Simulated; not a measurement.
# Cs2RuS2: a trial structure relaxed, part 2 of 3

Where does Cs2RuS2 go from the start given, ThCr2Si2 type (I4/mmm, No. 139)?

DFT PBE, scalar-relativistic, plane waves, PAW. The steps go on from the part before.

**3. Coarse relaxation**

The input, input.yaml:

```yaml
crystal:
  lattice:
    - [-2.3885967915, 2.3885967915, 6.2671103937]
    - [2.3885967915, -2.3885967915, 6.2671103937]
    - [2.3885967915, 2.3885967915, -6.2671103937]
  atoms:
    - { symbol: Cs, position: [0.626, 0.626, 0.0] }
    - { symbol: Cs, position: [0.374, 0.374, 0.0] }
    - { symbol: Ru, position: [0.0, 0.0, 0.0], spin: 3.05 }
    - { symbol: S, position: [0.25, 0.75, 0.5], spin: -0.22 }
    - { symbol: S, position: [0.75, 0.25, 0.5], spin: -0.22 }
basis:
  ecutwfc: 420
kpoints:
  mp_grid: { grid: [6, 6, 6] }
hamiltonian:
  xc: pbe
scf:
  occupations: { method: gaussian, width: 0.1 }
  lower_state_search: "off"
output:
  forces: true
  stress: true
  eigenvalues: true
  populations: true
magnetization:
  spin_polarized: true
relax:
  adjacent_minimum: "off"
  f_tol: 0.04
  max_steps: 70
  cell: { stress_tol: 0.4 }
```

Started as:

```console
$ dft run input.yaml --threads 1 --pin off --max-ram 2560MiB --backend cpu --events-out ev --progress --plain --runs-dir out
```

Standard output:

```text
Warning: RAYON_NUM_THREADS=1 ignored (pool sized by the plan → 1); use --threads N
basis.fft_grid_basis auto: the FFT boxes are laid along the combinations [[1, 0, 1], [0, 1, 1], [0, 0, 1]] of the cell's own vectors, 4.777, 4.777 and 7.120 Å long. The dense box has 32×32×48 points. Along the cell's own vectors, as sized, it would have 48×48×48, 2.25 times as many. Of the 16 symmetry operations that the crystal satisfies within crystal.symmetry.tolerance (time reversal apart; of a slab, those that keep its plane) the dense box along the cell's own vectors carries 16, and the one as laid loses 12 of those. basis.fft_grid_basis: typed keeps the cell's own vectors: state it where this run's energies or levels are differenced outside the engine with another run's, or held beside a run that keeps those vectors.
Engine: dft, aarch64-unknown-linux-gnu
Pseudopotentials: kind: paw
Pseudopotential: Cs, paw, valence charge 9, recommended cutoff 420 eV (normal), Cs.paw
Pseudopotential: Ru, paw, valence charge 16, recommended cutoff 420 eV (normal), Ru.paw
Pseudopotential: S, paw, valence charge 6, recommended cutoff 420 eV (normal), S.paw
Functional definition: PBE
  parameter kappa = 0.804
  parameter beta = 0.06672455060314922
  exchange = pbe_x(kappa = kappa, mu = beta*pi^2/3)
  correlation = pbe_c(beta = beta)
Crystal: 5 atoms, lattice volume = 143.025 Å³
Basis set: ecut = 420 eV, 2773 PW (Γ), FFT grids on a1+a3, a2+a3, a3, exchange–correlation on 64×64×96 points (8 copies of the dense FFT grid, shifted against one another)
Bands: 30, of which v1, the nominal top of the filled ones, is band 23 counted from 1 (22 counted from 0)
Symmetry: 16 space group operations
Space group: I4/mmm (ITA 139), of the structure as read, at distance tolerance 5.2e-5 Å
Magnetic group: BNS 139.531 (UNI 1191), of the structure as read, at distance tolerance 5.2e-5 Å
k-points: 30 of 216
Non-local potential: Cs, projectors of the file, l = 0: 3, l = 1: 2, l = 2: 2, l = 3: 2
Non-local potential: Ru, projectors of the file, l = 0: 3, l = 1: 2, l = 2: 2, l = 3: 1
Non-local potential: S, projectors of the file, l = 0: 2, l = 1: 2, l = 2: 2
PAW form: soft (Blöchl's): semilocal exchange-correlation on the pseudo side does not see the compensation charge
PAW one-centre angular grid: Cs, 194 points (default); XC on 64 Gauss nodes
PAW one-centre angular grid: Ru, 590 points (default); XC on 64 Gauss nodes
PAW one-centre angular grid: S, 110 points (default); XC on 64 Gauss nodes
Initial density: superposition of atomic densities (chi_scale 0.1, normalization cell, long waves kept (reshape's long-wave potential 0.00 eV rms))
Starting moments: Σ|m| = 3.49 μB on 3 of 5 sites
Initial wavefunctions: pseudopotential atomic-orbital guess
Functional: x = pbe(κ = 0.804, μ = 0.2195149727645171), c = pbe(β = 0.06672455060314922)
SCF iter   1: F=—  HF=-19024.431970 eV  |F-HF|=—  |Δ(HF+E_count)|=         —  Δρ=6.59e-2 (↑6.59e-2 ↓5.83e-2)  dr2=5.72e1  dr2_m=4.72e-1  M=4.100 μB ∫|m|=4.125 μB  β_m=0.30  ethr=3.10e-3  ⟨swp⟩=8.2  Hψ=9006  notcnv=0
preconditioner: auto → Kerker (q_TF=auto, 2.258 Å⁻¹)  [metal: Δε(μ)=0.007 eV  Ē_g=8.417 eV  σ=0.100 eV  W_gap=0.04  n_scr=32 (ndim 8)  ℏωp=18.1 eV  f_vac=0.000  D(μ)=4.40/eV (n_scr^D=32)]
spin=Collinear: Kerker preconditioning applied to the charge; magnetization (m = ρ↑ − ρ↓) channel mixes plain (no charge-response kernel on spin).
SCF iter   2: F=—  HF=-19017.612283 eV  |F-HF|=—  |Δ(HF+E_count)|=    6.82e0  Δρ=2.36e-2 (↑1.45e-2 ↓2.36e-2)  dr2=6.04e0  dr2_m=1.54e-1  M=3.643 μB ∫|m|=3.774 μB  β_m=0.30  ethr=3.10e-3  ⟨swp⟩=3.1  Hψ=4314  notcnv=0  defer=109
SCF iter   3: F=—  HF=-19017.670948 eV  |F-HF|=—  |Δ(HF+E_count)|=   5.87e-2  Δρ=6.50e-2 (↑1.64e-2 ↓6.50e-2)  dr2=1.58e1  dr2_m=1.41e0  M=1.535 μB ∫|m|=1.781 μB  β_m=0.30  ethr=3.10e-3  ⟨swp⟩=3.0  Hψ=3112  notcnv=0  defer=37
SCF iter   4: F=—  HF=-19018.666718 eV  |F-HF|=—  |Δ(HF+E_count)|=   9.96e-1  Δρ=5.14e-2 (↑1.93e-2 ↓5.14e-2)  dr2=2.15e1  dr2_m=5.85e-1  M=4.582 μB ∫|m|=4.583 μB  β_m=0.30  ethr=3.10e-3  ⟨swp⟩=3.1  Hψ=4174  notcnv=0  defer=64
SCF iter   5: F=—  HF=-19017.474846 eV  |F-HF|=—  |Δ(HF+E_count)|=    1.19e0  Δρ=3.73e-2 (↑1.90e-2 ↓3.73e-2)  dr2=1.34e1  dr2_m=2.31e-1  M=4.481 μB ∫|m|=4.483 μB  β_m=0.30  ethr=3.10e-3  ⟨swp⟩=3.4  Hψ=3448  notcnv=0  defer=55
SCF iter   6: F=—  HF=-19016.836699 eV  |F-HF|=—  |Δ(HF+E_count)|=   6.38e-1  Δρ=1.24e-2 (↑1.24e-2 ↓7.68e-3)  dr2=5.90e-1  dr2_m=8.19e-2  M=3.434 μB ∫|m|=3.496 μB  β_m=0.30  ethr=3.10e-3  ⟨swp⟩=2.2  Hψ=2372  notcnv=0  defer=54
SCF iter   7: F=—  HF=-19016.980005 eV  |F-HF|=—  |Δ(HF+E_count)|=   1.43e-1  Δρ=3.66e-2 (↑1.10e-2 ↓3.66e-2)  dr2=4.36e0  dr2_m=6.45e-1  M=2.174 μB ∫|m|=2.400 μB  β_m=0.30  ethr=1.28e-3  ⟨swp⟩=2.2  Hψ=2365  notcnv=0  defer=35
SCF iter   8: F=—  HF=-19017.010932 eV  |F-HF|=—  |Δ(HF+E_count)|=   3.09e-2  Δρ=1.82e-2 (↑9.81e-3 ↓1.82e-2)  dr2=2.97e0  dr2_m=6.22e-2  M=3.558 μB ∫|m|=3.626 μB  β_m=0.30  ethr=1.28e-3  ⟨swp⟩=2.5  Hψ=2728  notcnv=0  defer=42
SCF iter   9: F=—  HF=-19016.942464 eV  |F-HF|=—  |Δ(HF+E_count)|=   6.85e-2  Δρ=1.68e-2 (↑6.33e-3 ↓1.68e-2)  dr2=5.79e-1  dr2_m=1.62e-1  M=2.615 μB ∫|m|=2.806 μB  β_m=0.30  ethr=1.28e-3  ⟨swp⟩=2.0  Hψ=2292  notcnv=0  defer=41
SCF iter  10: F=—  HF=-19017.012191 eV  |F-HF|=—  |Δ(HF+E_count)|=   6.97e-2  Δρ=2.11e-2 (↑5.94e-3 ↓2.11e-2)  dr2=1.83e0  dr2_m=1.80e-1  M=2.316 μB ∫|m|=2.560 μB  β_m=0.30  ethr=1.26e-3  ⟨swp⟩=1.0  Hψ=1917  notcnv=0  defer=36
SCF iter  11: F=—  HF=-19016.981472 eV  |F-HF|=—  |Δ(HF+E_count)|=   3.07e-2  Δρ=9.75e-3 (↑2.36e-3 ↓9.75e-3)  dr2=2.74e-1  dr2_m=3.68e-2  M=2.570 μB ∫|m|=2.793 μB  β_m=0.30  ethr=1.26e-3  ⟨swp⟩=1.0  Hψ=1776  notcnv=0  defer=36
SCF iter  12: F=—  HF=-19017.000643 eV  |F-HF|=—  |Δ(HF+E_count)|=   1.92e-2  Δρ=1.15e-2 (↑3.60e-3 ↓1.15e-2)  dr2=5.71e-1  dr2_m=4.79e-2  M=3.024 μB ∫|m|=3.198 μB  β_m=0.30  ethr=5.96e-4  ⟨swp⟩=1.6  Hψ=2260  notcnv=0  defer=40
SCF iter  13: F=—  HF=-19016.996880 eV  |F-HF|=—  |Δ(HF+E_count)|=   3.76e-3  Δρ=7.45e-3 (↑1.39e-3 ↓7.45e-3)  dr2=8.28e-2  dr2_m=2.14e-2  M=2.666 μB ∫|m|=2.895 μB  β_m=0.30  ethr=5.96e-4  ⟨swp⟩=1.5  Hψ=1878  notcnv=0  defer=40
SCF iter  14: F=—  HF=-19017.016494 eV  |F-HF|=—  |Δ(HF+E_count)|=   1.96e-2  Δρ=9.17e-3 (↑2.38e-3 ↓9.17e-3)  dr2=3.62e-1  dr2_m=2.16e-2  M=2.542 μB ∫|m|=2.791 μB  β_m=0.30  ethr=1.80e-4  ⟨swp⟩=1.0  Hψ=2130  notcnv=0  defer=40
SCF iter  15: F=—  HF=-19017.004356 eV  |F-HF|=—  |Δ(HF+E_count)|=   1.21e-2  Δρ=3.43e-3 (↑2.80e-3 ↓3.43e-3)  dr2=2.75e-3  dr2_m=1.17e-2  M=2.722 μB ∫|m|=2.965 μB  β_m=1.00  ethr=1.80e-4  ⟨swp⟩=1.8  Hψ=1898  notcnv=0  defer=40
SCF iter  16: F=—  HF=-19017.019912 eV  |F-HF|=—  |Δ(HF+E_count)|=   1.56e-2  Δρ=2.64e-3 (↑7.12e-4 ↓2.64e-3)  dr2=3.01e-3  dr2_m=3.42e-3  M=2.741 μB ∫|m|=3.026 μB  β_m=0.30  ethr=5.98e-6  ⟨swp⟩=2.0  Hψ=3325  notcnv=0  defer=40
Mixer restart at iter 16: flushing history
spin-set hold released at iteration 16 (site moments' squared step at or under half its running peak, from the soft ceiling on): the magnetisation degrees of freedom join the quasi-Newton model from the next iteration; the mixer history was flushed
SCF iter  17: F=—  HF=-19017.022559 eV  |F-HF|=—  |Δ(HF+E_count)|=   2.65e-3  Δρ=2.39e-3 (↑5.73e-4 ↓2.39e-3)  dr2=3.20e-3  dr2_m=2.67e-3  M=2.743 μB ∫|m|=3.043 μB  β_m=0.53  ethr=5.98e-6  ⟨swp⟩=1.0  Hψ=2009  notcnv=0  defer=40
SCF iter  18: F=—  HF=-19017.027477 eV  |F-HF|=—  |Δ(HF+E_count)|=   4.92e-3  Δρ=8.65e-4 (↑6.38e-4 ↓8.65e-4)  dr2=3.43e-3  dr2_m=3.45e-4  M=2.711 μB ∫|m|=3.074 μB  β_m=0.58  ethr=5.98e-6  ⟨swp⟩=2.0  Hψ=3144  notcnv=0  defer=40
SCF iter  19: F=—  HF=-19017.028172 eV  |F-HF|=—  |Δ(HF+E_count)|=   6.94e-4  Δρ=4.33e-4 (↑4.06e-4 ↓4.33e-4)  dr2=2.90e-4  dr2_m=2.04e-4  M=2.707 μB ∫|m|=3.136 μB  β_m=0.79  ethr=5.98e-6  ⟨swp⟩=2.0  Hψ=3161  notcnv=0  defer=41
SCF iter  20: F=—  HF=-19017.028655 eV  |F-HF|=—  |Δ(HF+E_count)|=   4.83e-4  Δρ=4.58e-4 (↑3.19e-4 ↓4.58e-4)  dr2=1.71e-4  dr2_m=1.75e-4  M=2.672 μB ∫|m|=3.157 μB  β_m=0.67  ethr=6.30e-7  ⟨swp⟩=2.0  Hψ=3019  notcnv=0  defer=41
SCF iter  21: F=—  HF=-19017.029451 eV  |F-HF|=—  |Δ(HF+E_count)|=   7.96e-4  Δρ=3.20e-4 (↑3.20e-4 ↓2.95e-4)  dr2=6.61e-5  dr2_m=1.17e-4  M=2.592 μB ∫|m|=3.232 μB  β_m=0.95  ethr=3.72e-7  ⟨swp⟩=2.0  Hψ=3202  notcnv=0  defer=41
SCF iter  22: F=—  HF=-19017.030068 eV  |F-HF|=—  |Δ(HF+E_count)|=   6.17e-4  Δρ=2.68e-4 (↑2.10e-4 ↓2.68e-4)  dr2=1.06e-4  dr2_m=5.94e-5  M=2.509 μB ∫|m|=3.314 μB  β_m=0.90  ethr=1.44e-7  ⟨swp⟩=3.1  Hψ=3555  notcnv=0  defer=41
SCF iter  23: F=—  HF=-19017.030390 eV  |F-HF|=—  |Δ(HF+E_count)|=   3.22e-4  Δρ=1.64e-4 (↑5.53e-5 ↓1.64e-4)  dr2=7.60e-5  dr2_m=8.74e-6  M=2.432 μB ∫|m|=3.402 μB  β_m=0.92  ethr=1.44e-7  ⟨swp⟩=3.1  Hψ=3715  notcnv=0  defer=41
SCF iter  24: F=—  HF=-19017.030403 eV  |F-HF|=—  |Δ(HF+E_count)|=   1.28e-5  Δρ=5.28e-5 (↑2.25e-5 ↓5.28e-5)  dr2=1.09e-5  dr2_m=9.81e-7  M=2.418 μB ∫|m|=3.418 μB  β_m=0.96  ethr=1.44e-7  ⟨swp⟩=2.0  Hψ=2367  notcnv=0  defer=42
SCF iter  25: F=—  HF=-19017.030403 eV  |F-HF|=—  |Δ(HF+E_count)|=   5.07e-7  Δρ=1.71e-5 (↑1.71e-5 ↓1.55e-5)  dr2=4.48e-7  dr2_m=3.04e-7  M=2.421 μB ∫|m|=3.414 μB  β_m=0.98  ethr=2.37e-8  ⟨swp⟩=2.0  Hψ=2770  notcnv=0  defer=42
SCF iter  26: F=—  HF=-19017.030404 eV  |F-HF|=—  |Δ(HF+E_count)|=   1.30e-6  Δρ=1.00e-5 (↑6.85e-6 ↓1.00e-5)  dr2=1.55e-7  dr2_m=8.25e-8  M=2.412 μB ∫|m|=3.425 μB  β_m=0.99  ethr=9.74e-10  ⟨swp⟩=3.1  Hψ=3706  notcnv=0  defer=42
iter 27 did not close the SCF: its close was put off for a magnetic moment that had not settled (scf_convergence_deferred on its scf_iter line)
SCF iter  27: F=-19017.030404 eV  HF=-19017.030404 eV  |F-HF|=3.64e-8  |Δ(HF+E_count)|=   2.25e-7  Δρ=5.60e-6 (↑4.75e-6 ↓5.60e-6)  dr2=7.84e-9  dr2_m=3.30e-8  M=2.417 μB ∫|m|=3.419 μB  β_m=0.97  ethr=2.17e-10  ⟨swp⟩=10.1  Hψ=9591  notcnv=0
SCF iter  28: F=-19017.030404 eV  HF=-19017.030404 eV  |F-HF|=1.61e-9  |Δ(HF+E_count)|=   1.64e-7  Δρ=1.21e-6 (↑1.19e-6 ↓1.21e-6)  dr2=1.42e-9  dr2_m=1.70e-9  M=2.416 μB ∫|m|=3.421 μB  ethr=1.70e-11  ⟨swp⟩=2.0  Hψ=6673  notcnv=0
SCF 1 converged in 28 iterations: F = -19017.030404 eV  dr2 = 1.42e-9
relax step   1: F+E_penalty+E_count = -19017.03040428 eV  Δ(F+E_penalty+E_count) = +0.000e0 eV  max|allowed force component| = 1.231e0 eV/Å  Δτ_max = 0.0000 Å  P = +10.904 GPa  Ω = 143.025 Å³  (28 SCF iters, dr2 threshold 1.00e-7 eV, accepted)
[... from here on, the SCF cycles and remarks between the steps are left out, and one step in 2 is shown ...]
relax step   2: F+E_penalty+E_count = -19017.99972914 eV  Δ(F+E_penalty+E_count) = -9.693e-1 eV  max|allowed force component| = 1.239e0 eV/Å  Δτ_max = 0.1211 Å  P = +5.326 GPa  Ω = 163.387 Å³  energy of the carried Pulay correction = -1.528e-3 eV  (13 SCF iters, dr2 threshold 5.00e-7 eV, accepted)
relax step   4: F+E_penalty+E_count = -19018.84479033 eV  Δ(F+E_penalty+E_count) = -2.085e-1 eV  max|allowed force component| = 1.071e-1 eV/Å  Δτ_max = 0.0452 Å  P = +0.581 GPa  Ω = 204.905 Å³  energy of the carried Pulay correction = -4.095e-3 eV  (8 SCF iters, dr2 threshold 5.00e-7 eV, accepted)
relax step   6: F+E_penalty+E_count = -19019.02468979 eV  Δ(F+E_penalty+E_count) = -8.101e-2 eV  max|allowed force component| = 1.349e-1 eV/Å  Δτ_max = 0.0695 Å  P = -1.089 GPa  Ω = 217.785 Å³  energy of the carried Pulay correction = -4.774e-3 eV  (9 SCF iters, dr2 threshold 5.00e-7 eV, accepted)
relax step   8: F+E_penalty+E_count = -19019.16993402 eV  Δ(F+E_penalty+E_count) = -6.260e-2 eV  max|allowed force component| = 8.078e-2 eV/Å  Δτ_max = 0.0493 Å  P = -0.205 GPa  Ω = 198.994 Å³  energy of the carried Pulay correction = -3.767e-3 eV  (12 SCF iters, dr2 threshold 5.00e-7 eV, accepted)
relax step  10: F+E_penalty+E_count = -19019.41757167 eV  Δ(F+E_penalty+E_count) = -2.230e-1 eV  max|allowed force component| = 6.589e-3 eV/Å  Δτ_max = 0.0000 Å  P = +1.549 GPa  Ω = 192.035 Å³  stress off target by 2.22e0 GPa  SCF on the basis re-selected at this cell (its energy is not comparable with the rows above)  (12 SCF iters)
relax step  12: F+E_penalty+E_count = -19019.52939895 eV  Δ(F+E_penalty+E_count) = -5.556e-2 eV  max|allowed force component| = 2.350e-1 eV/Å  Δτ_max = 0.1918 Å  P = -0.214 GPa  Ω = 213.353 Å³  energy of the carried Pulay correction = -2.136e-3 eV  (11 SCF iters, dr2 threshold 5.00e-7 eV, accepted)
relax step  14: F+E_penalty+E_count = -19019.55264331 eV  Δ(F+E_penalty+E_count) = -3.352e-3 eV  max|allowed force component| = 2.766e-3 eV/Å  Δτ_max = 0.0268 Å  P = +0.017 GPa  Ω = 208.299 Å³  energy of the carried Pulay correction = -1.480e-3 eV  (8 SCF iters, dr2 threshold 5.00e-7 eV, accepted)
relax step  15: F+E_penalty+E_count = -19019.55367243 eV  Δ(F+E_penalty+E_count) = -1.029e-3 eV  max|allowed force component| = 2.629e-3 eV/Å  Δτ_max = 0.0000 Å  P = +0.010 GPa  Ω = 208.299 Å³  stress off target by 1.98e-2 GPa  SCF on the basis re-selected at this cell (its energy is not comparable with the rows above)  (7 SCF iters)
[... 1 line left out ...]
SCF converged after 7 iterations
Magnetization: 3.9915 μB (24.9958 up, 21.0042 down)
Absolute magnetization: 4.0145 μB (∫|ρ↑−ρ↓|, with the PAW one-centre terms)
Spin contamination: 0.0299 ħ² per cell (⟨S²⟩ above its minimum at these occupations)
Per-site moments (μB) at R_I (Å): [(0.015296116140426946, 1.347052218883359), (0.015296116140427031, 1.3470522188833585), (2.9291924646958374, 1.4908773446933121), (0.3997271147833444, 1.3470522188833587), (0.39972711478334444, 1.3470522188833585)]
Free energy (F): -19019.553672 eV
Harris-Foulkes:  -19019.553672 eV  (|F-HF|=2.55e-10)
Internal energy: -19019.530431 eV  (E = F + TS)
E sigma→0 (E₀):  -19019.542052 eV
Entropy (-TS):   -0.023241 eV (-4.648 meV/atom)
Fermi energy:    3.327093 eV
--- Per-component energies (eV) ---
  E_band       = -470.410571
  E_kinetic    = 1010.207708
  E_local      = -3520.851424  (includes V_loc(G=0)·N_el)
  E_nonlocal   = 470.838072
  E_hartree    = 1252.830181
  E_xc         = -726.559205
  E_vxc        = -657.246583  (∫ρ·V_xc dr)
  E_paw        = -14798.985926  (= ΣΔE_a)
  E_vpaw       = -279.018109  (= ΣTr[D̂ρ^β])
  E_aug_tail   = -0.000181  (compensation charges beyond the density's cutoff)
  E_ewald      = -2707.009656
  E_smearing   = -0.023241  (= −TS)
  E_closure    = 0.000000  (closes the sum)
  Σ components = -19019.553672   (vs F -19019.553672, Δ=0.00e0)
--- Forces (eV/Å), atoms counted from 1 ---
  atom   1  Cs     0.00000000     0.00000000     0.00262925
  atom   2  Cs     0.00000000     0.00000000    -0.00262925
  atom   3  Ru     0.00000000    -0.00000000     0.00000000
  atom   4  S      0.00000000     0.00000000     0.00000000
  atom   5  S      0.00000000     0.00000000    -0.00000000
  max |Σ_I F_I| component: 2.63e-18 eV/Å
--- Stress (GPa, compression-positive) ---
        0.019817       0.000000      -0.000000
        0.000000       0.019817       0.000000
        0.000000       0.000000      -0.010907
  P = ⅓ Tr σ = 0.0096 GPa (0.096 kbar)
--- Band table (eV; the first three rows and the last of 60) ---
[... 4 lines left out ...]
--- Relaxed structure (13 steps of the walk, 13 accepted, 2 SCFs on fresh bases) ---
  F+E_penalty+E_count = -19019.55367243 eV   max|allowed force component| = 2.629e-3 eV/Å   (the final SCF, on the basis selected at the relaxed cell)
  cell:  # Å, volume = 208.2989 Å³
    - [-3.1249630955792282, 3.1249630955792274, 5.332578695753184]
    - [3.1249630955792282, -3.1249630955792274, 5.332578695753184]
    - [3.1249630955792282, 3.1249630955792274, -5.332578695753184]
  atoms:
    - { symbol: Cs, position: [0.6611162896455912, 0.6611162896455912, -2.4926890028007673e-33] }
    - { symbol: Cs, position: [0.33888371035440856, 0.33888371035440856, -1.9291662811588457e-33] }
    - { symbol: Ru, position: [-1.3839898828977396e-20, -1.3839898828978774e-20, -1.3499256281151914e-33] }
    - { symbol: S, position: [0.24999999999999992, 0.7500000000000001, 0.5000000000000001] }
    - { symbol: S, position: [0.7500000000000001, 0.24999999999999992, 0.5000000000000001] }
--- Löwdin populations: 5 sites ---
  site symbol       q [e]    m [muB]
     0     Cs      8.2339     0.0129
     1     Cs      8.2339     0.0129
     2     Ru     15.6086     3.0389
     3      S      6.8116     0.4646
     4      S      6.8116     0.4646
  spilling = 0.006531 (of n_electrons = 46.000000)
```

Wall time 7.4 min (1 thread of Arm Neoverse V2, shared host); peak memory 0.66 GiB.

Relaxation path:

| step | energy from step 1 (eV/cell) | largest force component (eV/Å) | pressure (GPa) | volume (Å³) |
| --- | --- | --- | --- | --- |
| 1 | 0.0000 | 1.2307 | 10.90 | 143.03 |
| 2 | -0.9693 | 1.2388 | 5.33 | 163.39 |
| 3 | -1.6059 | 0.0199 | 2.35 | 186.31 |
| 4 | -1.8144 | 0.1071 | 0.58 | 204.91 |
| 5 | -1.9133 | 0.1608 | -0.65 | 217.50 |
| 6 | -1.9943 | 0.1349 | -1.09 | 217.78 |
| 7 | -2.0769 | 0.1234 | -0.78 | 209.30 |
| 8 | -2.1395 | 0.0808 | -0.20 | 198.99 |
| 9 | -2.1641 | 0.0060 | 0.02 | 192.03 |
| 10 | -2.3872 | 0.0066 | 1.55 | 192.03 |
| 11 | -2.4434 | 0.7274 | 0.66 | 197.73 |
| 12 | -2.4990 | 0.2350 | -0.21 | 213.35 |
| 13 | -2.5189 | 0.1263 | 0.10 | 206.30 |
| 14 | -2.5222 | 0.0028 | 0.02 | 208.30 |
| 15 | -2.5233 | 0.0026 | 0.01 | 208.30 |

Step 1 is the start. Steps 10, 15 each repeat the geometry before them on a plane-wave basis chosen anew, so the energy can jump there without any move.

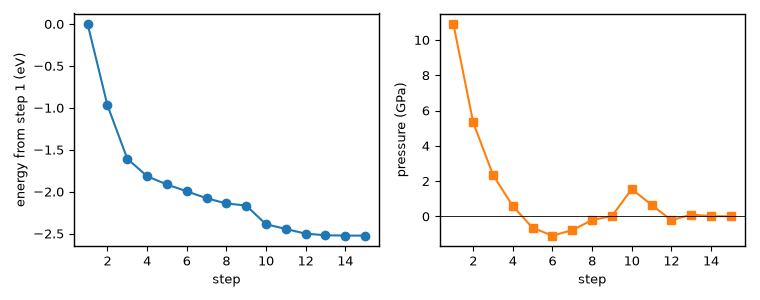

Energy and pressure along the relaxation.

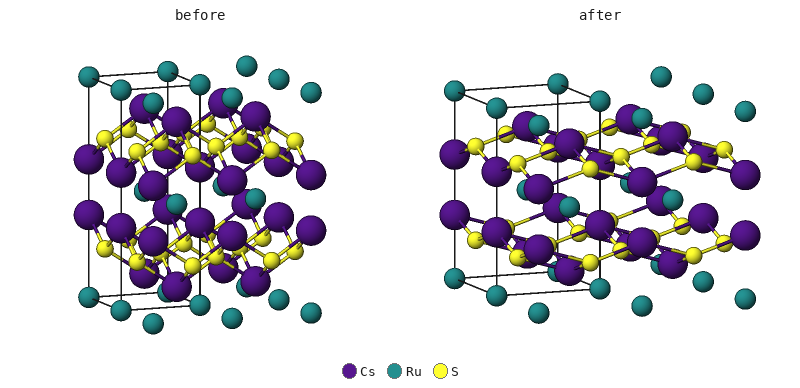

The structure before (left) and after (right) the relaxation, drawn at the same scale.

Lengths and angles in the start's conventional setting:

|  | before | after | change |
| --- | --- | --- | --- |
| a (Å) | 4.777 | 6.250 | +30.8 % |
| b (Å) | 4.777 | 6.250 | +30.8 % |
| c (Å) | 12.534 | 10.665 | -14.9 % |
| volume (Å³/atom) | 28.61 | 41.66 | +45.6 % |
| shortest distance (Å) | 2.850 | 3.266 | +14.6 % |
| space group (0.01 Å) | I4/mmm | I4/mmm | same |

Forces and stress were held to the start's 16 operations: a distortion of lower symmetry was not tested.

Site by site:

```
atom  moment in the atom's sphere (μB)  Löwdin electrons
 Cs1                              0.02              8.23
 Cs2                              0.02              8.23
 Ru3                              2.93             15.61
  S4                              0.40              6.81
  S5                              0.40              6.81
```

The Löwdin counts miss 0.30 of the 46 electrons, which the atomic orbitals do not span, so they are no charges.

(Continued in part 3 of 3.)
